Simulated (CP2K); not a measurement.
# PM6 run of GeNH4S (SMILES [NH2][GeH2][S])

What is the energy change on altering one bond length of GeNH4S at PM6? Input form: an ASE script.

The results are computed with CP2K 2026.2.

5 further runs of the same task are left out: 3 that didn't finish, 2 set aside as unsound or not needed.

## Step 1: The structure to begin with

GeNH4S has 7 atoms, charge 0, and is taken as a doublet. SMILES: `[NH2][GeH2][S]`. The shape comes from GFN2-xTB, which is rough for such elements, and wasn't checked as a minimum. This is one conformer, not always the lowest.

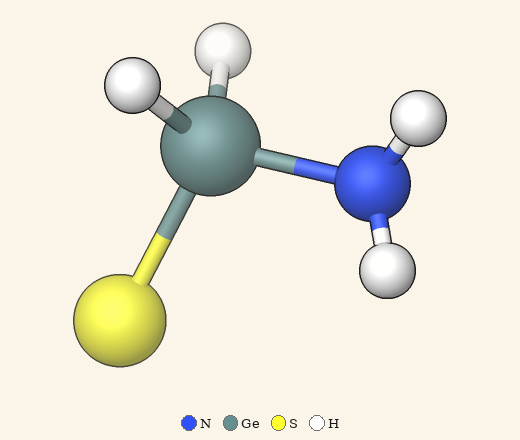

The structure, seen from a chosen angle (nitrogen blue, germanium teal, sulfur yellow, hydrogen white).

## Step 2: Energy and forces at PM6

molecule.xyz reads:

```xyz
7

N     -1.021830     0.222080    -0.492590
Ge     0.535480    -0.008040     0.423700
S      0.828370    -2.133990     0.720290
H     -1.165060     1.118770    -0.934110
H     -1.282840    -0.505190    -1.144540
H      0.360680     0.736510     1.722830
H      1.745190     0.569860    -0.295570
```

calc.py reads:

```python
import numpy as np
from ase.io import read
from ase.calculators.cp2k import CP2K

atoms = read("molecule.xyz")
atoms.set_cell([19.0, 19.3, 18.9])
atoms.center()
inp = """
&FORCE_EVAL
   METHOD Quickstep
   &DFT
      MULTIPLICITY 2
      SPIN_POLARIZED T
      ! Quickstep
      &QS
         METHOD PM6
         EPS_DEFAULT 1.0E-10
         &SE
            &COULOMB
               CUTOFF [angstrom] 50
               RC_RANGE [angstrom] 0
            &END COULOMB
            &EXCHANGE
               CUTOFF [angstrom] 50
               RC_RANGE [angstrom] 0
            &END EXCHANGE
         &END SE
      &END QS
      ! cluster boundary conditions
      &POISSON
         PERIODIC NONE
         POISSON_SOLVER ANALYTIC
      &END POISSON
      ! self-consistent field
      &SCF
         SCF_GUESS ATOMIC
         EPS_SCF 1.0E-06
         MAX_SCF 100
         ADDED_MOS 4
         &DIAGONALIZATION
            ALGORITHM STANDARD
         &END DIAGONALIZATION
         &MIXING
            METHOD DIRECT_P_MIXING
            ALPHA 0.4
         &END MIXING
      &END SCF
      ! extra output
      &PRINT
         &MOMENTS
            PERIODIC F
            REFERENCE COM
            MAX_MOMENT 1
         &END MOMENTS
         &MO ON
            ENERGIES T
            OCCUPATION_NUMBERS T
            NDIGITS 6
            &EACH
               QS_SCF 0
            &END EACH
            ADD_LAST NUMERIC
         &END MO
         &HIRSHFELD OFF
         &END HIRSHFELD
      &END PRINT
   &END DFT
   ! atoms, cell and kinds
   &SUBSYS
   &END SUBSYS
&END FORCE_EVAL
"""
cp2k = CP2K(command="cp2k.psmp -s", label="run", inp=inp, basis_set=None, basis_set_file=None, potential_file=None, pseudo_potential=None, xc=None, cutoff=None, max_scf=None, charge=None, uks=False,
            force_eval_method=None, print_level="LOW", poisson_solver=None, stress_tensor=False)
atoms.calc = cp2k
e = atoms.get_potential_energy()
f = atoms.get_forces()
print(f"energy = {e:.6f} eV")
print("forces (eV/angstrom):")
for s, v in zip(atoms.get_chemical_symbols(), f):
    print(f"{s:2s} {v[0]:10.5f} {v[1]:10.5f} {v[2]:10.5f}")
```

Started as:

```
$ OMP_NUM_THREADS=1 python calc.py
```

Standard output:

```text
energy = -487.435991 eV
forces (eV/angstrom):
N    -0.11707   -0.07079   -0.04266
Ge    0.35356    0.70647    0.02183
S     0.05613   -0.49207    0.05323
H    -0.06902    0.02425   -0.11788
H    -0.09346    0.02010   -0.05485
H    -0.15575   -0.04357    0.29510
H     0.02561   -0.14440   -0.15476
```

run.out, shortened:

```text
CP2K| version string:                                       CP2K version 2026.2
[...]
 GLOBAL| Method name                                                        CP2K
[...]
 GLOBAL| Run type                                                   ENERGY_FORCE
[...]
 *** WARNING in qs_kind_types.F:2264 :: Information provided in the input ***
 *** file regarding BASIS for KIND <N> will be ignored!                   ***
 *** WARNING in qs_kind_types.F:2264 :: Information provided in the input ***
 *** file regarding BASIS for KIND <Ge> will be ignored!                  ***
 *** WARNING in qs_kind_types.F:2264 :: Information provided in the input ***
 *** file regarding BASIS for KIND <S> will be ignored!                   ***
 *** WARNING in qs_kind_types.F:2264 :: Information provided in the input ***
 *** file regarding BASIS for KIND <H> will be ignored!                   ***
[...]
  *** SCF run converged in    65 steps ***
[...]
 SE_DIPOLE| Moment [Debye]         -1.04562670      -2.03840156       1.13420169
 SE_DIPOLE| Derivative [a.u.]       0.00000000       0.00000000       0.00000000
 ENERGY| Total FORCE_EVAL ( QS ) energy [hartree]            -17.912943842693061
[...]
```

It took 1.3 s on 1 thread of AMD EPYC 9R45 (Zen 5), shared host; peak memory 0.19 GiB.

## Step 3: The distorted shape

molecule.xyz reads:

```xyz
7

N     -1.333322     0.268108    -0.675865
Ge     0.535480    -0.008040     0.423700
S      0.828370    -2.133990     0.720290
H     -1.476552     1.164798    -1.117385
H     -1.594332    -0.459162    -1.327815
H      0.360680     0.736510     1.722830
H      1.745190     0.569860    -0.295570
```

run.py reads:

```python
import numpy as np
from ase.io import read
from ase.calculators.cp2k import CP2K

atoms = read("molecule.xyz")
atoms.set_cell([19.3, 19.3, 19.1])
atoms.center()
template = """
&FORCE_EVAL
  METHOD QUICKSTEP
  &DFT
    MULTIPLICITY 2
    SPIN_POLARIZED T
    &QS
      METHOD PM6
      EPS_DEFAULT 1.0E-10
      &SE
        &COULOMB
          CUTOFF [angstrom] 50
          RC_RANGE [angstrom] 0
        &END COULOMB
        &EXCHANGE
          CUTOFF [angstrom] 50
          RC_RANGE [angstrom] 0
        &END EXCHANGE
      &END SE
    &END QS
    &POISSON
      PERIODIC NONE
      POISSON_SOLVER ANALYTIC
    &END POISSON
    &SCF
      SCF_GUESS ATOMIC
      EPS_SCF 1.0E-06
      MAX_SCF 100
      ADDED_MOS 4
      &DIAGONALIZATION
        ALGORITHM STANDARD
      &END DIAGONALIZATION
      &MIXING
        METHOD DIRECT_P_MIXING
        ALPHA 0.4
      &END MIXING
    &END SCF
    &PRINT
      &MOMENTS
        PERIODIC F
        REFERENCE COM
        MAX_MOMENT 1
      &END MOMENTS
      &MO ON
        ENERGIES T
        OCCUPATION_NUMBERS T
        NDIGITS 6
        &EACH
          QS_SCF 0
        &END EACH
        ADD_LAST NUMERIC
      &END MO
      &HIRSHFELD OFF
      &END HIRSHFELD
    &END PRINT
  &END DFT
  &SUBSYS
  &END SUBSYS
&END FORCE_EVAL
"""
calculator = CP2K(command="cp2k.psmp -s", label="qs", inp=template, basis_set=None, basis_set_file=None, potential_file=None, pseudo_potential=None, xc=None, cutoff=None, max_scf=None, charge=None, uks=False,
            force_eval_method=None, print_level="LOW", poisson_solver=None, stress_tensor=False)
atoms.calc = calculator
print("E / eV:", round(atoms.get_potential_energy(), 6))
forces = atoms.get_forces()
print(np.array2string(forces, precision=5, suppress_small=True))
print("largest force / (eV/A): %.4f" % np.linalg.norm(forces, axis=1).max())
```

Started as:

```
$ OMP_NUM_THREADS=1 python run.py
```

Standard output:

```text
E / eV: -486.579284
[[ 2.06386 -0.3848   2.00042]
 [-2.38343  0.93359 -1.89093]
 [-0.10803 -0.19976 -0.05902]
 [ 0.56861 -0.22479  0.05324]
 [ 0.58817  0.11104  0.16262]
 [-0.43144 -0.08383  0.01656]
 [-0.29773 -0.15145 -0.28289]]
largest force / (eV/A): 3.1824
```

qs.out, shortened:

```text
CP2K| version string:                                       CP2K version 2026.2
[...]
 GLOBAL| Method name                                                        CP2K
[...]
 GLOBAL| Run type                                                   ENERGY_FORCE
[...]
 *** WARNING in qs_kind_types.F:2264 :: Information provided in the input ***
 *** file regarding BASIS for KIND <N> will be ignored!                   ***
 *** WARNING in qs_kind_types.F:2264 :: Information provided in the input ***
 *** file regarding BASIS for KIND <Ge> will be ignored!                  ***
 *** WARNING in qs_kind_types.F:2264 :: Information provided in the input ***
 *** file regarding BASIS for KIND <S> will be ignored!                   ***
 *** WARNING in qs_kind_types.F:2264 :: Information provided in the input ***
 *** file regarding BASIS for KIND <H> will be ignored!                   ***
[...]
  *** SCF run converged in    62 steps ***
[...]
 SE_DIPOLE| Moment [Debye]         -1.82977107      -1.70637621       0.78466899
 SE_DIPOLE| Derivative [a.u.]       0.00000000       0.00000000       0.00000000
 ENERGY| Total FORCE_EVAL ( QS ) energy [hartree]            -17.881460438849135
[...]
```

It took 1.3 s on 1 thread of AMD EPYC 9R45 (Zen 5), shared host; peak memory 0.19 GiB.

## Step 4: Outcome

At PM6:

| quantity | value |
| --- | --- |
| first shape: total energy | -17.91294 Eh |
| first shape: dipole moment | 2.56 D |
| first shape: HOMO energy (highest over α and β) | -9.16 eV |
| first shape: LUMO energy (lowest over α and β) | -2.49 eV |
| first shape: heat of formation | 37.3 kcal/mol |
| distorted shape: total energy | -17.88146 Eh |
| distorted shape: dipole moment | 2.62 D |
| distorted shape: HOMO energy (highest over α and β) | -8.92 eV |
| distorted shape: LUMO energy (lowest over α and β) | -2.62 eV |
| distorted shape: heat of formation | 57.0 kcal/mol |
| energy change with the N1–Ge2 bond stretched from 1.821 to 2.186 Å | 0.857 eV |

With the N1–Ge2 bond stretched from 1.821 to 2.186 Å the energy rises by 0.86 eV (82.7 kJ/mol). The first shape isn't relaxed at this level, so the change isn't measured from a minimum.
